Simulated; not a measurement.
# 1T-MgBr2 monolayer in a perpendicular field

Wanted: the out-of-plane response of the 1T-MgBr2 monolayer. A positive field points along +c.

Calculated with an electronic-structure code; plane-wave DFT, PBEsol-D3(BJ), built-in PAW (set soft_1); PAW set soft_1, in the first sound run; inputs show where later runs differ.

## (1) Set-up

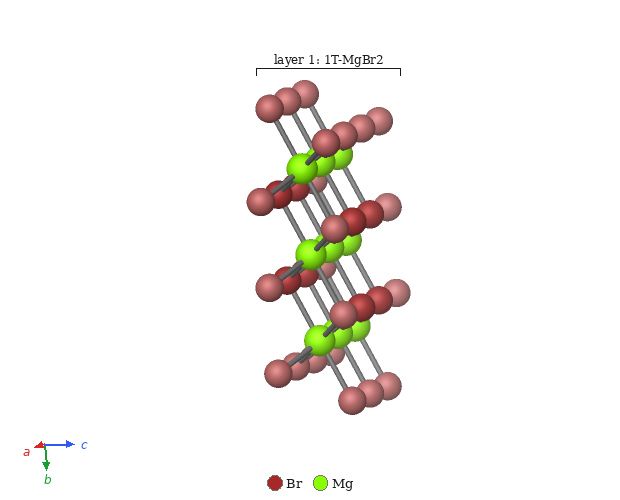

Start, viewed from the side, with the c axis across the page; bromine red, magnesium green. 2×2×1 cells are drawn. Some periodic images of atoms are drawn too.

The cell holds 3 atoms: 2 Br and 1 Mg. Cell: a = 3.880 Å, b = 3.880 Å, c = 35.976 Å, α = 90.0°, β = 90.0°, γ = 120.0°. Vacuum lies along c.

## (2) Relaxation

The starting cell is a guess, so the in-plane lattice and the atoms are relaxed first, with the slab cut off from its images along the normal.

input.yaml reads:

```yaml
crystal:
  lattice:
    - [3.88, 0.0, 0.0]
    - [-1.94, 3.3601785667, 0.0]
    - [0.0, 0.0, 35.9762123633]
  atoms:
    - { symbol: Br, position: [0.6666666667, 0.3333333333, 0.4655854216] }
    - { symbol: Mg, position: [0.0, 0.0, 0.5] }
    - { symbol: Br, position: [0.3333333333, 0.6666666667, 0.5344145784] }
  periodic: [true, true, false]
kpoints:
  mp_grid: { grid: [12, 12, 1] }
hamiltonian:
  xc: pbesol
  dispersion: d3bj
  pseudopotentials: { kind: paw, paw: { folder: soft_1 }, xc_functional: pbe }
scf:
  occupations: { method: fermi_dirac, width: 0.05 }
  convergence: { dr2_threshold: 1.0e-09 }
relax:
  f_tol: 0.004
  max_steps: 90
  cell: {}
output:
  write_potential: true
  write_density: true
  volumetric_format: npy
```

Started as:

```
$ dft run input.yaml --threads 4 --pin off --max-ram 6144MiB --backend cpu --events-out ev --progress --plain --runs-dir out
```

Numbers of over 12 decimals in the logs are rounded to 6 here.

The program printed:

```text
Warning: relax.cell: scf.convergence.dr2_threshold = 1e-9 eV is looser than the 1.92732847507e-10 eV advised for a relaxation that steers and ends on the stress (1e-10 eV for each atom of the cell: 3, times the square of relax.cell.stress_2d_tol = 0.05 N/m over 12.5 Å (the atoms' height at the walk's start and 5 Å past either face), 4.008e-2 GPa, over a crystal's default 0.05). What an SCF threshold leaves in a stress goes as its square root, and in the free energy as the threshold itself, and one threshold admits the most on a small cell: [figures from the program's tests cut] Set scf.convergence.dr2_threshold to 1.92732847507e-10 eV or tighter. [rest of the remark cut]
Engine: dft, x86_64-unknown-linux-gnu
Pseudopotentials: kind: paw
Pseudopotential: Br, paw, valence charge 7, recommended cutoff 420 eV (normal), soft_1/Br.paw
Pseudopotential: Mg, paw, valence charge 10, recommended cutoff 420 eV (normal), soft_1/Mg.paw
Functional definition: PBEsol
  exchange = pbesol_x
  correlation = pbesol_c
Crystal: 3 atoms, lattice volume = 469.040 Å³
Basis set: ecut = 420 eV, 9289 PW (Γ), exchange–correlation on 54×54×486 points (8 copies of the dense FFT grid, shifted against one another)
Bands: 16, of which v1, the nominal top of the filled ones, is band 12 counted from 1 (11 counted from 0)
Symmetry: 12 space group operations
Space group: P-3m1 (ITA 164), of the structure as read, at distance tolerance 7.8e-5 Å
k-points: 19 of 144
Non-local potential: Br, projectors of the file, l = 0: 2, l = 1: 2, l = 2: 2
Non-local potential: Mg, projectors of the file, l = 0: 3, l = 1: 2, l = 2: 1
PAW form: soft (Blöchl's): semilocal exchange-correlation on the pseudo side does not see the compensation charge
PAW frozen core: Br, regenerated for the run's functional, and the local potential with it (the file was generated under x = pbe(κ = 0.804, μ = 0.219515), c = pbe(β = 0.066725))
PAW frozen core: Mg, regenerated for the run's functional, and the local potential with it (the file was generated under x = pbe(κ = 0.804, μ = 0.219515), c = pbe(β = 0.066725))
PAW one-centre angular grid: Br, 110 points (default); XC on 64 Gauss nodes
PAW one-centre angular grid: Mg, 110 points (default); XC on 64 Gauss nodes
Initial density: superposition of atomic densities (neutral atoms: chi_scale 0, normalization atom)
Initial wavefunctions: pseudopotential atomic-orbital guess
Functional: x = pbesol(κ = 0.804, μ = 0.123457), c = pbesol(β = 0.046)
iter 1 solved again at ethr=3.01e-3 eV; its pass at ethr=3.10e-3 eV (dr2=7.21e-1 eV) is discarded
SCF iter   1: F=—  HF=-7389.835056 eV  |F-HF|=—  |Δ(HF+E_count)|=         —  Δρ=9.83e-3  dr2=7.09e-1  ethr=3.01e-3  ⟨swp⟩=1.0  Hψ=3652  notcnv=0
preconditioner: auto → Resta (q_TF=auto, 1.662 Å⁻¹)  ε∞=1.3  [insulator: Δε(μ)=5.328 eV  Ē_g=12.395 eV  σ=0.050 eV  W_gap=1.00  n_scr=18 (ndim 8)  ℏωp=6.9 eV  f_vac=0.812  D(μ)=0.00/eV (n_scr^D=0)  ε∞_Penn≈1.3  vacuum switching on, ρ_ref=1.1e-2 e/Å³]
SCF iter   2: F=—  HF=-7389.604888 eV  |F-HF|=—  |Δ(HF+E_count)|=   2.30e-1  Δρ=3.77e-3  dr2=5.91e-2  ethr=2.95e-3  ⟨swp⟩=3.5  Hψ=594  notcnv=0
SCF iter   3: F=—  HF=-7389.598507 eV  |F-HF|=—  |Δ(HF+E_count)|=   6.38e-3  Δρ=1.27e-3  dr2=5.59e-3  ethr=2.46e-4  ⟨swp⟩=3.0  Hψ=566  notcnv=0
SCF iter   4: F=—  HF=-7389.599432 eV  |F-HF|=—  |Δ(HF+E_count)|=   9.26e-4  Δρ=1.48e-4  dr2=1.08e-4  ethr=2.33e-5  ⟨swp⟩=2.3  Hψ=577  notcnv=0
SCF iter   5: F=—  HF=-7389.599407 eV  |F-HF|=—  |Δ(HF+E_count)|=   2.55e-5  Δρ=4.53e-5  dr2=1.13e-5  ethr=4.51e-7  ⟨swp⟩=3.3  Hψ=597  notcnv=0
SCF iter   6: F=—  HF=-7389.599407 eV  |F-HF|=—  |Δ(HF+E_count)|=   1.47e-7  Δρ=1.48e-5  dr2=1.75e-6  ethr=4.72e-8  ⟨swp⟩=3.1  Hψ=574  notcnv=0
SCF iter   7: F=—  HF=-7389.599484 eV  |F-HF|=—  |Δ(HF+E_count)|=   7.70e-5  Δρ=5.19e-6  dr2=1.92e-7  ethr=7.29e-9  ⟨swp⟩=2.7  Hψ=509  notcnv=0
SCF iter   8: F=—  HF=-7389.599484 eV  |F-HF|=—  |Δ(HF+E_count)|=   1.04e-8  Δρ=8.08e-7  dr2=7.14e-9  ethr=7.99e-10  ⟨swp⟩=2.9  Hψ=617  notcnv=0
SCF iter   9: F=-7389.599484 eV  HF=-7389.599484 eV  |F-HF|=1.01e-10  |Δ(HF+E_count)|=  7.47e-10  Δρ=1.37e-7  dr2=1.42e-10  ethr=4.17e-12  ⟨swp⟩=11.9  Hψ=2285  notcnv=0
SCF 1 converged in 9 iterations: F = -7389.599484 eV  dr2 = 1.42e-10
  greatest PAW one-centre occupation: 1.000 electrons in one spin orbital (limit 2), on the Mg atom at site 1 (counted from 0), in its partial waves of l = 0
relax step   1: F+E_penalty+E_count = -7389.59948382 eV  Δ(F+E_penalty+E_count) = +0.000e0 eV  max|allowed force component| = 1.615e0 eV/Å  Δτ_max = 0.0000 Å  P = +2.417 N/m  Ω = 469.040 Å³  fix = [c, alpha, beta]  reactions: c +0.000 N/m  (9 SCF iters, accepted)
Crystal: 3 atoms, lattice volume = 468.305 Å³
Basis set: ecut = 420 eV, 9265 PW (Γ), exchange–correlation on 54×54×486 points (8 copies of the dense FFT grid, shifted against one another)
Initial density: handed on by an earlier stage of this run
Initial wavefunctions: those handed on with the density
iter 1 solved again at ethr=2.68e-4 eV; its pass at ethr=3.10e-3 eV (dr2=6.43e-2 eV) is discarded
SCF iter   1: F=—  HF=-7389.967116 eV  |F-HF|=—  |Δ(HF+E_count)|=         —  Δρ=2.44e-3  dr2=5.51e-2  ethr=2.68e-4  ⟨swp⟩=2.3  Hψ=2761  notcnv=0
preconditioner: auto → Resta (q_TF=auto, 1.663 Å⁻¹)  ε∞=1.3  [insulator: Δε(μ)=4.935 eV  Ē_g=11.653 eV  σ=0.050 eV  W_gap=1.00  n_scr=18 (ndim 8)  ℏωp=6.9 eV  f_vac=0.806  D(μ)=0.00/eV (n_scr^D=0)  ε∞_Penn≈1.3  vacuum switching on, ρ_ref=9.8e-3 e/Å³]
SCF iter   2: F=—  HF=-7389.952554 eV  |F-HF|=—  |Δ(HF+E_count)|=   1.46e-2  Δρ=1.05e-3  dr2=5.27e-3  ethr=2.30e-4  ⟨swp⟩=3.1  Hψ=529  notcnv=0
SCF iter   3: F=—  HF=-7389.951563 eV  |F-HF|=—  |Δ(HF+E_count)|=   9.91e-4  Δρ=4.95e-4  dr2=9.66e-4  ethr=2.20e-5  ⟨swp⟩=2.3  Hψ=471  notcnv=0
SCF iter   4: F=—  HF=-7389.951445 eV  |F-HF|=—  |Δ(HF+E_count)|=   1.18e-4  Δρ=5.26e-5  dr2=1.18e-5  ethr=4.03e-6  ⟨swp⟩=2.3  Hψ=460  notcnv=0
SCF iter   5: F=—  HF=-7389.951442 eV  |F-HF|=—  |Δ(HF+E_count)|=   3.39e-6  Δρ=1.05e-5  dr2=5.15e-7  ethr=4.92e-8  ⟨swp⟩=3.5  Hψ=645  notcnv=0
SCF iter   6: F=—  HF=-7389.951520 eV  |F-HF|=—  |Δ(HF+E_count)|=   7.86e-5  Δρ=2.70e-6  dr2=2.02e-8  ethr=2.15e-9  ⟨swp⟩=2.8  Hψ=621  notcnv=0
SCF iter   7: F=—  HF=-7389.951520 eV  |F-HF|=—  |Δ(HF+E_count)|=   2.56e-8  Δρ=5.78e-7  dr2=1.21e-9  ethr=8.42e-11  ⟨swp⟩=2.8  Hψ=567  notcnv=0
SCF iter   8: F=-7389.951520 eV  HF=-7389.951520 eV  |F-HF|=3.82e-11  |Δ(HF+E_count)|=   1.79e-9  Δρ=8.14e-8  dr2=3.96e-11  ethr=4.17e-12  ⟨swp⟩=10.6  Hψ=2028  notcnv=0
SCF 2 converged in 8 iterations: F = -7389.951520 eV  dr2 = 3.96e-11
[...]
SCF iter   1: F=—  HF=-7389.979502 eV  |F-HF|=—  |Δ(HF+E_count)|=         —  Δρ=7.14e-4  dr2=3.93e-3  ethr=1.59e-5  ⟨swp⟩=2.9  Hψ=2896  notcnv=0
preconditioner: auto → Resta (q_TF=auto, 1.669 Å⁻¹)  ε∞=1.4  [insulator: Δε(μ)=4.846 eV  Ē_g=11.622 eV  σ=0.050 eV  W_gap=1.00  n_scr=18 (ndim 8)  ℏωp=6.9 eV  f_vac=0.804  D(μ)=0.00/eV (n_scr^D=0)  ε∞_Penn≈1.4  vacuum switching on, ρ_ref=9.8e-3 e/Å³]
SCF iter   2: F=—  HF=-7389.978489 eV  |F-HF|=—  |Δ(HF+E_count)|=   1.01e-3  Δρ=3.17e-4  dr2=5.61e-4  ethr=1.59e-5  ⟨swp⟩=2.0  Hψ=411  notcnv=0
SCF iter   3: F=—  HF=-7389.978368 eV  |F-HF|=—  |Δ(HF+E_count)|=   1.21e-4  Δρ=1.32e-4  dr2=1.01e-4  ethr=2.34e-6  ⟨swp⟩=2.7  Hψ=504  notcnv=0
SCF iter   4: F=—  HF=-7389.978352 eV  |F-HF|=—  |Δ(HF+E_count)|=   1.58e-5  Δρ=2.19e-5  dr2=1.75e-6  ethr=4.23e-7  ⟨swp⟩=2.5  Hψ=478  notcnv=0
SCF iter   5: F=—  HF=-7389.978429 eV  |F-HF|=—  |Δ(HF+E_count)|=   7.70e-5  Δρ=5.03e-6  dr2=1.53e-7  ethr=7.30e-9  ⟨swp⟩=2.8  Hψ=582  notcnv=0
SCF iter   6: F=—  HF=-7389.978429 eV  |F-HF|=—  |Δ(HF+E_count)|=   2.82e-8  Δρ=9.83e-7  dr2=2.95e-9  ethr=6.39e-10  ⟨swp⟩=2.8  Hψ=516  notcnv=0
SCF iter   7: F=-7389.978429 eV  HF=-7389.978429 eV  |F-HF|=7.55e-11  |Δ(HF+E_count)|=   4.66e-9  Δρ=2.08e-7  dr2=9.78e-11  ethr=4.17e-12  ⟨swp⟩=11.3  Hψ=2217  notcnv=0
SCF 3 converged in 7 iterations: F = -7389.978429 eV  dr2 = 9.78e-11
relax step   3: F+E_penalty+E_count = -7389.97842923 eV  Δ(F+E_penalty+E_count) = -2.691e-2 eV  max|allowed force component| = 1.147e-2 eV/Å  Δτ_max = 0.0564 Å  P = -0.694 N/m  Ω = 458.345 Å³  energy of the carried Pulay correction = +1.372e-4 eV  fix = [c, alpha, beta]  reactions: c -0.000 N/m  (7 SCF iters, accepted)
[...]
relax step   4: F+E_penalty+E_count = -7389.98644615 eV  Δ(F+E_penalty+E_count) = -8.017e-3 eV  max|allowed force component| = 6.298e-2 eV/Å  Δτ_max = 0.0284 Å  P = -0.344 N/m  Ω = 448.081 Å³  energy of the carried Pulay correction = +2.718e-4 eV  fix = [c, alpha, beta]  reactions: c -0.000 N/m  (7 SCF iters, accepted)
[...]
relax step   5: F+E_penalty+E_count = -7389.98800008 eV  Δ(F+E_penalty+E_count) = -1.554e-3 eV  max|allowed force component| = 1.951e-2 eV/Å  Δτ_max = 0.0073 Å  P = +0.012 N/m  Ω = 444.033 Å³  energy of the carried Pulay correction = +3.258e-4 eV  fix = [c, alpha, beta]  reactions: c +0.000 N/m  (6 SCF iters, accepted)
[...]
relax step   6: F+E_penalty+E_count = -7389.98807594 eV  Δ(F+E_penalty+E_count) = -7.586e-5 eV  max|allowed force component| = 2.769e-4 eV/Å  Δτ_max = 0.0037 Å  P = -0.003 N/m  Ω = 443.646 Å³  energy of the carried Pulay correction = +3.310e-4 eV  fix = [c, alpha, beta]  reactions: c -0.000 N/m  (6 SCF iters, accepted)
Initial wavefunctions: pseudopotential atomic-orbital guess (no wavefunctions were taken with the density)
iter 1 solved again at ethr=6.57e-6 eV; its pass at ethr=3.10e-3 eV (dr2=1.58e-3 eV) is discarded
SCF iter   1: F=—  HF=-7389.987703 eV  |F-HF|=—  |Δ(HF+E_count)|=         —  Δρ=1.51e-5  dr2=1.35e-7  ethr=6.57e-6  ⟨swp⟩=3.9  Hψ=4212  notcnv=0
eigensolver tolerance schedule: the retry pair's looser diagonalisation over-reported the residual by 11686.48 of it (diagonalisation noise at an unbounded share of the residual, at the tolerance the schedule requests for it); recorded, not acted on — ethr = c·dr2/N_el stays at c = 1.0e-1
preconditioner: auto → Resta (q_TF=auto, 1.678 Å⁻¹)  ε∞=1.4  [insulator: Δε(μ)=4.866 eV  Ē_g=11.678 eV  σ=0.050 eV  W_gap=1.00  n_scr=18 (ndim 8)  ℏωp=7.1 eV  f_vac=0.803  D(μ)=0.00/eV (n_scr^D=0)  ε∞_Penn≈1.4  vacuum switching on, ρ_ref=9.9e-3 e/Å³]
SCF iter   2: F=—  HF=-7389.987770 eV  |F-HF|=—  |Δ(HF+E_count)|=   6.76e-5  Δρ=8.31e-6  dr2=4.41e-8  ethr=5.62e-10  ⟨swp⟩=5.1  Hψ=1022  notcnv=0
SCF iter   3: F=—  HF=-7389.987770 eV  |F-HF|=—  |Δ(HF+E_count)|=   1.32e-7  Δρ=3.03e-6  dr2=5.77e-9  ethr=1.84e-10  ⟨swp⟩=2.6  Hψ=503  notcnv=0
SCF iter   4: F=-7389.987770 eV  HF=-7389.987770 eV  |F-HF|=5.09e-11  |Δ(HF+E_count)|=   2.50e-8  Δρ=3.47e-7  dr2=8.94e-10  ethr=4.17e-12  ⟨swp⟩=14.1  Hψ=2855  notcnv=0
SCF 7 converged in 4 iterations: F = -7389.987770 eV  dr2 = 8.94e-10
relax step   7: F+E_penalty+E_count = -7389.98777038 eV  Δ(F+E_penalty+E_count) = +3.056e-4 eV  max|allowed force component| = 3.587e-4 eV/Å  Δτ_max = 0.0000 Å  P = -0.003 N/m  Ω = 443.646 Å³  fix = [c, alpha, beta]  reactions: c -0.000 N/m  stress off target by 3.03e-3 N/m on what of the cell is left free  SCF on the basis re-selected at this cell (its energy is not comparable with the rows above)  (4 SCF iters)
basis re-selected at this cell: Δ(F+E_penalty+E_count) = +3.056e-4 eV, ΔP = -0.000 N/m vs the last step (what re-selecting the basis moved, of the pressure what is left beyond the Pulay correction that the steps carried, after the strain that the cell walked since its last selection, with what the two solves' SCF thresholds leave and, on support functions, any second-order correction that the steps lacked; it is no m [...]
WARN: The output density's exchange-correlation potential varies sharply where the density is thin. Do not read a vacuum level from v_tot or v_xc, or from such a field of the output density. On a cell that repeats whose density bears no net charge and no dipole along the vacuum's axis use v_es (v_loc + v_h of the components); under efield.dipole_correction with no amplitude use v_es + v_field, which holds any externa [...]
SCF converged after 4 iterations
Free energy (F): -7389.987770 eV
Harris-Foulkes:  -7389.987770 eV  (|F-HF|=5.09e-11)
Internal energy: -7389.987770 eV  (E = F + TS)
E sigma→0 (E₀):  -7389.987770 eV
Fermi energy:    -4.793292 eV
--- Per-component energies (eV) ---
  E_band       = -637.178528
  E_kinetic    = 335.616419
  E_local      = -33972.446342  (includes V_loc(G=0)·N_el)
  E_nonlocal   = 299.577748
  E_hartree    = 16503.964557
  E_xc         = -417.271118
  E_vxc        = -253.638101  (∫ρ·V_xc dr)
  E_paw        = -4828.330761  (= ΣΔE_a)
  E_vpaw       = -54.214780  (= ΣTr[D̂ρ^β])
  E_aug_tail   = -0.000163  (compensation charges beyond the density's cutoff)
  E_ewald      = 14689.116936
  E_disp       = -0.458450  (pairwise vdW)
  E_core_change = 0.243404  (= ΣΔE_core)
  E_smearing   = -0.000000  (= −TS)
  E_closure    = -0.000000  (closes the sum)
  Σ components = -7389.987770   (vs F -7389.987770, Δ=0.00e0)
--- Forces (eV/Å), atoms counted from 1 ---
  atom   1  Br     0.00000000     0.00000000    -0.00035870
  atom   2  Mg     0.00000000    -0.00000000     0.00000000
  atom   3  Br     0.00000000    -0.00000000     0.00035870
  max |Σ_I F_I| component: 1.31e-30 eV/Å
--- 2D stress c σ (N/m, compression-positive) ---
       -0.003033      -0.000000      -0.000000
        0.000000      -0.003033      -0.000000
       -0.000000      -0.000000      -0.000000
  P = ½ c Tr σ = -0.0030 N/m
--- Band table (eV; the first three rows and the last of 19) ---
  k-point 0: bands = [... 8 lower, -7.6013, -7.6013, -7.2741, -7.2741, -2.4081, -1.3001 (-1.3001°), -0.2594, -0.1138]
  k-point 1: bands = [... 8 lower, -7.7236, -7.6744, -7.5181, -7.2997, -2.1192, -0.9939 (-0.9939°), -0.1803, -0.0302]
  k-point 2: bands = [... 8 lower, -8.0760, -7.8518, -7.7552, -7.3819, -1.5087 (-1.5087°), -0.4708 (-0.4708°), 0.0175, 0.2072]
  k-point 18: bands = [... 8 lower, -9.7998, -9.1836, -8.0404, -8.0404, -0.8792, 0.7086, 0.7086, 2.3583]
  ° read free of the cell's end (the report's vacuum.weakly_bound_levels)
--- Relaxed structure (6 steps of the walk, 6 accepted, 1 SCFs on fresh bases) ---
  F+E_penalty+E_count = -7389.98777038 eV   max|allowed force component| = 3.587e-4 eV/Å   (the final SCF, on the basis selected at the relaxed cell)
  cell:  # Å, volume = 443.6461 Å³
    - [3.773508, 0, 0]
    - [-1.886754, 3.267954, 0]
    - [0, 0, 35.9762123633]
  atoms:
    - { symbol: Br, position: [0.666667, 0.333333, 0.457910] }
    - { symbol: Mg, position: [0, 0, 0.5] }
    - { symbol: Br, position: [0.333333, 0.666667, 0.542090] }
```

The job ended after 15 s (4 threads of Intel Xeon Platinum 8488C (Sapphire Rapids), shared host; peak memory 0.75 GiB).

Step by step:

| step | energy less that of the first step (eV) | largest force component (eV/Å) | volume (Å³) |
| --- | --- | --- | --- |
| 1 | 0.0000 | 1.6145 | 469.04 |
| 2 | -0.3520 | 0.2546 | 468.31 |
| 3 | -0.3789 | 0.0115 | 458.35 |
| 4 | -0.3870 | 0.0630 | 448.08 |
| 5 | -0.3885 | 0.0195 | 444.03 |
| 6 | -0.3886 | 0.0003 | 443.65 |
| 7* | -0.3883 | 0.0004 | 443.65 |

Relaxation steps marked * repeat the geometry before them on a plane-wave basis chosen anew for their cell, so energy and pressure can jump there.

The run keeps the 12 symmetry operations that it works with, so distortions that break them were not tested.

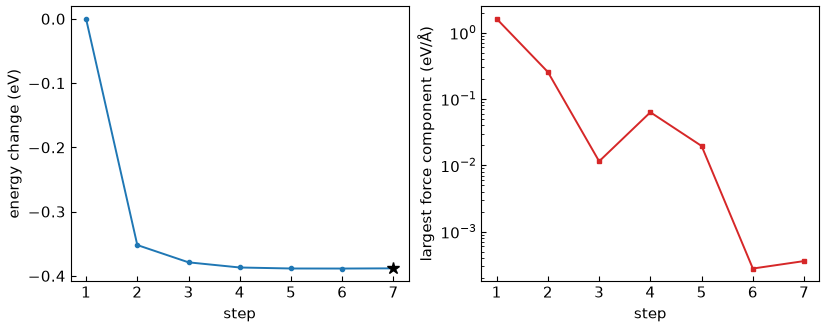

Energy and largest force along the relaxation. Stars mark steps on a basis chosen anew.

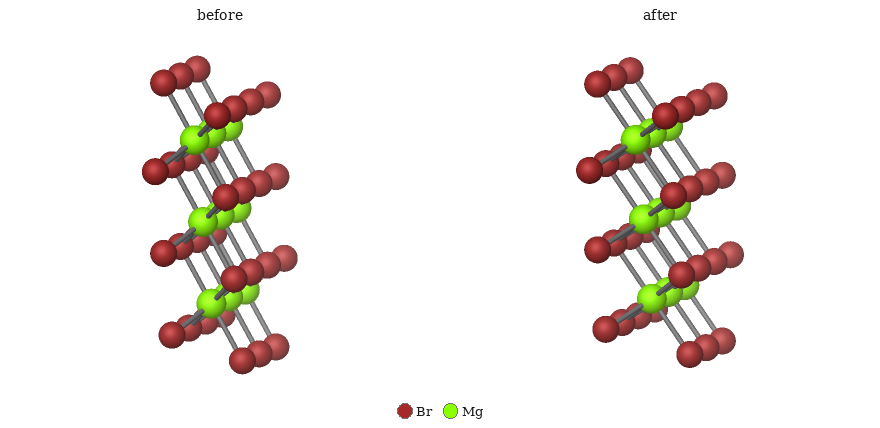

Before and after, at one scale.

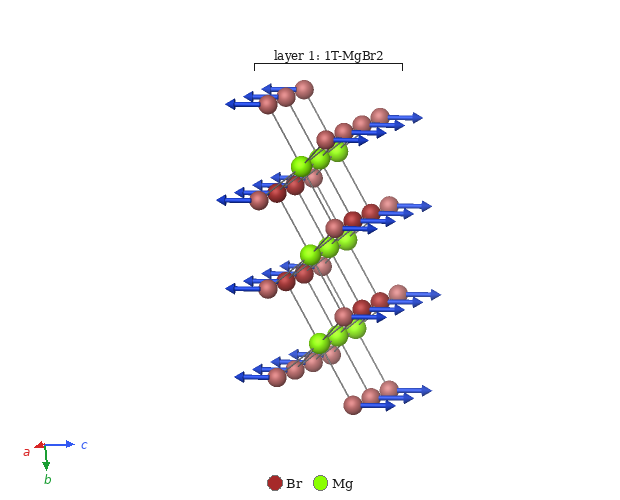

Displacements in the relaxation, exaggerated, measured against the changing cell; the longest in the cell stands for 0.28 Å. 2×2×1 cells are drawn. Some periodic images of atoms are drawn too.

| cell as run | before | after | change |
| --- | --- | --- | --- |
| a (Å) | 3.880 | 3.774 | -2.7 % |
| b (Å) | 3.880 | 3.774 | -2.7 % |

The atoms that moved most (Å, along periodic axes as changes of fractional coordinates times the final cell, across vacuum about the mean position):

| atom | dx | dy | dz | length |
| --- | --- | --- | --- | --- |
| Br1 | 0.000 | 0.000 | -0.276 | 0.276 |
| Br3 | 0.000 | 0.000 | 0.276 | 0.276 |

Final coordinates:

```xyz
3
Lattice="3.7735 0.0000 0.0000 -1.8868 3.2680 0.0000 0.0000 0.0000 35.9762" Properties=species:S:1:pos:R:3
Br    1.8868    1.0893   16.4739
Mg    0.0000    0.0000   17.9881
Br    0.0000    2.1786   19.5023
```

Numbers from this step:

```yaml
gap_on_the_k_mesh: 4.866 eV
```

The lattice constant a goes from 3.880 to 3.774 Å.

(Part 1 of 4 ends here.)

[Logs are printed without paths, hosts, clocks, repeated set-up lines and the standing remarks that a program may print on its own settings, such as how far it seeks lower states.]

[Hosts, paths, dates, database ids (printed as entryN), source tags and the programs' standing remarks are cut or masked in the printed files.]

[Maps of the electrostatic potential energy from the program leave out the sawtooth potential of an applied field or a dipole correction, so their vacuum need not be flat; planar profiles and work functions include it.]
